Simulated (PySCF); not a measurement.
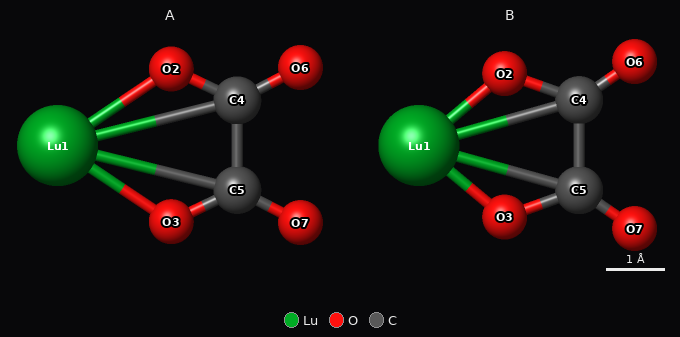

Two geometries of LuC₂O₄ (charge +1), drawn at one scale. One is the start of a relaxation, the other its converged end. Style: ball-and-stick. Shown face on.

All numbers below come from PySCF, RKS PBE0, Lu lcecp-1-SVP with ECP60, O def2-SVP, C def2-SVP; non-relativistic Hamiltonian with scalar-relativistic core potentials; density fitting. Settings: symmetry kept (C2v).

Question: Which of the two is the end point?

Answer: Structure B is the relaxed one. The largest move after the best rigid fit is that of Lu1, 0.37 Å. By element the largest moves are Lu 0.37 Å, O 0.15 Å, C 0.03 Å. Some distances before and after: Lu1–O2 2.385 → 1.948 Å, Lu1–C4 3.225 → 2.900 Å, O2–C4 1.275 → 1.378 Å, C4–O6 1.239 → 1.175 Å. Bond angles that change, for instance: O2–Lu1–O3 67.8° → 79.8°, O2–Lu1–C5 47.9° → 55.6°, C5–C4–O6 117.4° → 124.7°. Over 7 geometry steps the energy falls by 71.3 kcal/mol. Largest force component: 6.6 eV/Å at the start, 0.0066 eV/Å at the end.

Timing: the PySCF run behind this (7 atoms in its input) took 49 s of wall time on 2 threads of Arm Neoverse V2. The host was shared, so the time is rough.
